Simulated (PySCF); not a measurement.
GeH3Br (charge +1): geometry relaxation (part 1 of 2)

System: GeH3Br, charge +1, multiplicity 2.
Method: HF/3-21G, UHF (PySCF 2.14.0).

The atoms were displaced at random from an optimised geometry. The geometry is that of the parent species in another charge or spin state.

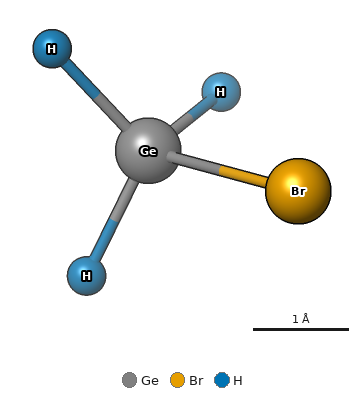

*The input geometry (ball-and-stick view, seen at a tilt). Sticks mark near contacts.*

## Input (input.py)
```python
from pyscf import gto, scf, symm
from pyscf.hessian import thermo
from pyscf.geomopt.geometric_solver import kernel as optimise

mol = gto.Mole()
mol.atom = 'geometry.xyz'
mol.verbose = 3
mol.spin = 1
mol.max_memory = 1860
mol.charge = 1
mol.basis = '3-21g'
mol.build()

calc0 = scf.UHF(mol)
calc0.conv_tol = 1e-10
calc0 = calc0.newton()
converged, mol_eq = optimise(calc0, maxsteps=80)
print('converged:', converged)
print(mol_eq.tostring())

calc0.reset(mol_eq)
mol = mol_eq
calc0.kernel()
e_final = calc0.e_tot
print(f'total energy: {e_final:.8f} hartree')
hess = calc0.Hessian().kernel()
modes = thermo.harmonic_analysis(mol, hess)
thermo.dump_normal_mode(mol, modes)
symm.geom.TOLERANCE = 1e-3  # for the symmetry number
th = thermo.thermo(calc0, modes['freq_au'], 298.15, 101325)
thermo.dump_thermo(mol, th)
```

## File geometry.xyz
```
5
BrGeH3
Ge     0.073305     0.015020    -0.140789
Br    -1.566925    -0.176005     1.447903
H      0.173145     1.474037    -0.664982
H     -0.195461    -1.010490    -1.232577
H      1.476513    -0.327688     0.575210
```

Run as:
```bash
OMP_NUM_THREADS=1 python input.py
```

## Output
```
#|     Arguments passed to driver run_optimizer():      |#
customengine              <pyscf.geomopt.geometric_solver.PySCFEngine object>
maxiter                   80
----------------------------------------------------------
Custom engine selected.
Bonds will be generated from interatomic distances less than 1.20 times sum of covalent radii
15 internal coordinates being used (instead of 15 Cartesians)
Internal coordinate system (atoms numbered from 1):
Distance 1-2
Distance 1-3
Distance 1-4
Distance 1-5
Angle 2-1-3
Angle 2-1-4
Angle 2-1-5
Angle 3-1-4
Angle 3-1-5
Angle 4-1-5
Translation-X 1-5
Translation-Y 1-5
Translation-Z 1-5
Rotation-A 1-5
Rotation-B 1-5
Rotation-C 1-5
<class 'geometric.internal.Distance'> : 4
<class 'geometric.internal.Angle'> : 6
<class 'geometric.internal.TranslationX'> : 1
<class 'geometric.internal.TranslationY'> : 1
<class 'geometric.internal.TranslationZ'> : 1
<class 'geometric.internal.RotationA'> : 1
<class 'geometric.internal.RotationB'> : 1
<class 'geometric.internal.RotationC'> : 1
> ===== Optimization Info: ====
> Job type: Energy minimization
> Maximum number of optimization cycles: 80
> Initial / maximum trust radius (Angstrom): 0.100 / 0.300
> Convergence Criteria:
> Will converge when all 5 criteria are reached:
>  |Delta-E| < 1.00e-06
>  RMS-Grad  < 3.00e-04
>  Max-Grad  < 4.50e-04
>  RMS-Disp  < 1.20e-03
>  Max-Disp  < 1.80e-03
> === End Optimization Info ===

Geometry optimization cycle 1
Cartesian coordinates (Angstrom)
 Atom        New coordinates             dX        dY        dZ
  Ge   0.073305   0.015020  -0.140789    0.000000  0.000000  0.000000
  Br  -1.566925  -0.176005   1.447903    0.000000  0.000000  0.000000
   H   0.173145   1.474037  -0.664982    0.000000  0.000000  0.000000
   H  -0.195461  -1.010490  -1.232577    0.000000  0.000000  0.000000
   H   1.476513  -0.327688   0.575210   -0.000000  0.000000  0.000000

WARN: Mole.unit (angstrom) is changed to Bohr

WARN: HOMO -0.386399299082768 >= LUMO -0.386399299082768

converged SCF energy = -4626.77093493043  <S^2> = 0.75529078  2S+1 = 2.0052838
--------------- SecondOrderUHF_Scanner gradients ---------------
         x                y                z
0 Ge    -0.0900168042    -0.0117783753     0.0595945364
1 Br     0.0435017894     0.0047288268    -0.0442773474
2 H     0.0107329476     0.0095301945    -0.0097108138
3 H     0.0084167390     0.0002239768    -0.0060410160
4 H     0.0273653283    -0.0027046229     0.0004346408
----------------------------------------------
cycle 1: E = -4626.77093493  dE = -4626.77  norm(grad) = 0.12974
Step    0 : Gradient = 5.802e-02/1.086e-01 (rms/max) Energy = -4626.7709349304
Hessian Eigenvalues: 5.00000e-02 5.00000e-02 5.00000e-02 ... 1.60000e-01 1.60000e-01 1.60000e-01

Geometry optimization cycle 2
Cartesian coordinates (Angstrom)
 Atom        New coordinates             dX        dY        dZ
  Ge   0.197399   0.024854  -0.232116    0.124094  0.009834 -0.091327
  Br  -1.593102  -0.174179   1.517534   -0.026177  0.001826  0.069631
   H   0.150160   1.471760  -0.651054   -0.022985 -0.002277  0.013928
   H  -0.201235  -1.020943  -1.250024   -0.005774 -0.010453 -0.017447
   H   1.407353  -0.326618   0.600424   -0.069160  0.001070  0.025214
converged SCF energy = -4626.79908415056  <S^2> = 0.75250032  2S+1 = 2.0024988
--------------- SecondOrderUHF_Scanner gradients ---------------
         x                y                z
0 Ge    -0.0288926136    -0.0011987166     0.0257749583
1 Br     0.0153752234     0.0015349470    -0.0150588512
2 H     0.0061914197    -0.0019096767    -0.0018625361
3 H     0.0051533916    -0.0003105480    -0.0028174229
4 H     0.0021725788     0.0018839943    -0.0060361482
----------------------------------------------
cycle 2: E = -4626.79908415  dE = -0.0281492  norm(grad) = 0.0457257
Step    1 : Displace = 8.482e-02/1.544e-01 (rms/max) Trust = 1.000e-01 (=) Grad = 2.045e-02/3.874e-02 (rms/max) E (change) = -4626.7990841506 (-2.815e-02) Quality = 1.321
Hessian Eigenvalues: 5.00000e-02 5.00000e-02 5.00000e-02 ... 1.60000e-01 1.60000e-01 1.68389e-01

Geometry optimization cycle 3
Cartesian coordinates (Angstrom)
 Atom        New coordinates             dX        dY        dZ
  Ge   0.326996   0.031310  -0.330912    0.129596  0.006456 -0.098796
  Br  -1.575779  -0.168820   1.506878    0.017323  0.005360 -0.010656
   H   0.078816   1.490383  -0.632445   -0.071344  0.018622  0.018608
   H  -0.259889  -1.025842  -1.232101   -0.058655 -0.004899  0.017923
   H   1.390433  -0.352157   0.673345   -0.016920 -0.025539  0.072921
converged SCF energy = -4626.80513152163  <S^2> = 0.75239056  2S+1 = 2.0023891
--------------- SecondOrderUHF_Scanner gradients ---------------
         x                y                z
0 Ge    -0.0018110582    -0.0010056637     0.0017113447
1 Br     0.0102279051     0.0010137625    -0.0098728993
2 H    -0.0031602297     0.0009171643     0.0022632512
3 H    -0.0031246510    -0.0003654790     0.0024675233
4 H    -0.0021319663    -0.0005597841     0.0034307800
----------------------------------------------
cycle 3: E = -4626.80513152  dE = -0.00604737  norm(grad) = 0.0160903
Step    2 : Displace = 9.259e-02/1.631e-01 (rms/max) Trust = 1.414e-01 (+) Grad = 7.196e-03/1.425e-02 (rms/max) E (change) = -4626.8051315216 (-6.047e-03) Quality = 0.944
Hessian Eigenvalues: 5.00000e-02 5.00000e-02 5.00000e-02 ... 1.60000e-01 1.61510e-01 2.52329e-01

Geometry optimization cycle 4
Cartesian coordinates (Angstrom)
 Atom        New coordinates             dX        dY        dZ
  Ge   0.308990   0.029997  -0.313447   -0.018006 -0.001313  0.017465
  Br  -1.642498  -0.174099   1.567846   -0.066719 -0.005279  0.060968
   H   0.104211   1.486317  -0.658796    0.025395 -0.004066 -0.026350
   H  -0.227640  -1.016418  -1.256376    0.032250  0.009424 -0.024275
   H   1.417513  -0.350924   0.645537    0.027080  0.001233 -0.027808
converged SCF energy = -4626.80701091007  <S^2> = 0.75256619  2S+1 = 2.0025645
--------------- SecondOrderUHF_Scanner gradients ---------------
         x                y                z
0 Ge    -0.0058016167    -0.0010180916     0.0037983054
1 Br     0.0043022757     0.0003862578    -0.0040526869
2 H    -0.0001329159     0.0006198193    -0.0007488221
3 H     0.0002826412     0.0006164243     0.0000040825
4 H     0.0013496158    -0.0006044098     0.0009991210
----------------------------------------------
cycle 4: E = -4626.80701091  dE = -0.00187939  norm(grad) = 0.00942406
Step    3 : Displace = 5.178e-02/9.051e-02 (rms/max) Trust = 2.000e-01 (+) Grad = 4.215e-03/7.009e-03 (rms/max) E (change) = -4626.8070109101 (-1.879e-03) Quality = 1.151
Hessian Eigenvalues: 4.48017e-02 5.00000e-02 5.00000e-02 ... 1.60000e-01 1.62506e-01 2.93787e-01

Geometry optimization cycle 5
Cartesian coordinates (Angstrom)
 Atom        New coordinates             dX        dY        dZ
  Ge   0.329196   0.031095  -0.327881    0.020206  0.001097 -0.014434
  Br  -1.676263  -0.174935   1.598039   -0.033765 -0.000836  0.030193
   H   0.107436   1.485107  -0.660462    0.003225 -0.001210 -0.001667
   H  -0.221664  -1.016988  -1.262793    0.005976 -0.000570 -0.006418
   H   1.421872  -0.349405   0.637862    0.004359  0.001519 -0.007675
converged SCF energy = -4626.80754959249  <S^2> = 0.75263989  2S+1 = 2.0026382
--------------- SecondOrderUHF_Scanner gradients ---------------
         x                y                z
0 Ge    -0.0008968543    -0.0001205468     0.0027385830
1 Br     0.0014358396     0.0001160052    -0.0012904909
2 H    -0.0000977101    -0.0002600696    -0.0005280035
3 H     0.0000275052     0.0002449170    -0.0003770242
4 H    -0.0004687804     0.0000196941    -0.0005430644
----------------------------------------------
cycle 5: E = -4626.80754959  dE = -0.000538682  norm(grad) = 0.00362396
Step    4 : Displace = 2.384e-02/4.529e-02 (rms/max) Trust = 2.828e-01 (+) Grad = 1.621e-03/2.884e-03 (rms/max) E (change) = -4626.8075495925 (-5.387e-04) Quality = 1.290
Hessian Eigenvalues: 2.93702e-02 5.00000e-02 5.00000e-02 ... 1.60286e-01 1.62446e-01 2.93839e-01

Geometry optimization cycle 6
Cartesian coordinates (Angstrom)
 Atom        New coordinates             dX        dY        dZ
  Ge   0.339139   0.031537  -0.339030    0.009943  0.000443 -0.011149
  Br  -1.693881  -0.175097   1.611509   -0.017619 -0.000162  0.013469
   H   0.108101   1.487127  -0.659149    0.000665  0.002020  0.001313
   H  -0.220972  -1.019514  -1.264281    0.000692 -0.002527 -0.001487
   H   1.428189  -0.349179   0.635716    0.006318  0.000226 -0.002146
converged SCF energy = -4626.80764018381  <S^2> = 0.75266856  2S+1 = 2.0026668
--------------- SecondOrderUHF_Scanner gradients ---------------
         x                y                z
0 Ge    -0.0003424394     0.0001173230     0.0001389181
1 Br     0.0002645062     0.0000104423    -0.0002005990
2 H    -0.0001785005    -0.0000501491    -0.0002381138
3 H    -0.0000751535     0.0001622528    -0.0001070319
4 H     0.0003315872    -0.0002398690     0.0004068265
----------------------------------------------
cycle 6: E = -4626.80764018  dE = -9.05913e-05  norm(grad) = 0.000853312
Step    5 : Displace = 1.245e-02/2.218e-02 (rms/max) Trust = 3.000e-01 (+) Grad = 3.816e-04/5.771e-04 (rms/max) E (change) = -4626.8076401838 (-9.059e-05) Quality = 1.125
Hessian Eigenvalues: 2.45798e-02 5.00000e-02 5.00000e-02 ... 1.60092e-01 1.64573e-01 2.96333e-01

Geometry optimization cycle 7
Cartesian coordinates (Angstrom)
 Atom        New coordinates             dX        dY        dZ
  Ge   0.340818   0.031349  -0.341039    0.001678 -0.000189 -0.002009
  Br  -1.698366  -0.174999   1.614192   -0.004484  0.000097  0.002683
   H   0.109773   1.487835  -0.657198    0.001672  0.000709  0.001951
   H  -0.220123  -1.021478  -1.263780    0.000849 -0.001964  0.000500
   H   1.428475  -0.347833   0.632592    0.000285  0.001347 -0.003124
converged SCF energy = -4626.80764514375  <S^2> = 0.75267433  2S+1 = 2.0026725
--------------- SecondOrderUHF_Scanner gradients ---------------
         x                y                z
0 Ge     0.0002887040    -0.0000843392     0.0002389450
1 Br     0.0000142658    -0.0000029112     0.0000144436
2 H    -0.0000630473     0.0000387069    -0.0000733636
3 H    -0.0000296942     0.0000207788    -0.0000477917
4 H    -0.0002102283     0.0000277647    -0.0001322334
----------------------------------------------
cycle 7: E = -4626.80764514  dE = -4.95994e-06  norm(grad) = 0.000474219
Step    6 : Displace = 3.399e-03/5.212e-03 (rms/max) Trust = 3.000e-01 (=) Grad = 2.121e-04/3.841e-04 (rms/max) E (change) = -4626.8076451438 (-4.960e-06) Quality = 0.984
Hessian Eigenvalues: 2.37378e-02 5.00000e-02 5.00000e-02 ... 1.60251e-01 1.89328e-01 2.95232e-01

Geometry optimization cycle 8
Cartesian coordinates (Angstrom)
 Atom        New coordinates             dX        dY        dZ
  Ge   0.340527   0.031373  -0.341325   -0.000290  0.000025 -0.000285
  Br  -1.699042  -0.174925   1.614099   -0.000676  0.000074 -0.000092
   H   0.110023   1.487857  -0.656653    0.000250  0.000021  0.000545
   H  -0.220280  -1.021874  -1.263556   -0.000158 -0.000396  0.000225
   H   1.429349  -0.347557   0.632199    0.000875  0.000276 -0.000393
converged SCF energy = -4626.80764551899  <S^2> = 0.75267512  2S+1 = 2.0026733
--------------- SecondOrderUHF_Scanner gradients ---------------
         x                y                z
0 Ge     0.0000304642     0.0000438695    -0.0000017713
1 Br    -0.0000101244    -0.0000031579     0.0000265433
2 H    -0.0000071852    -0.0000390961    -0.0000166671
3 H    -0.0000051177     0.0000086045    -0.0000231283
4 H    -0.0000080368    -0.0000102200     0.0000150234
----------------------------------------------
cycle 8: E = -4626.80764552  dE = -3.75243e-07  norm(grad) = 8.09973e-05
```

Timing: the PySCF run behind this (5 atoms in its input) needed 19 s on one thread of Arm Neoverse V2. The host was shared with other jobs, which can slow a run.
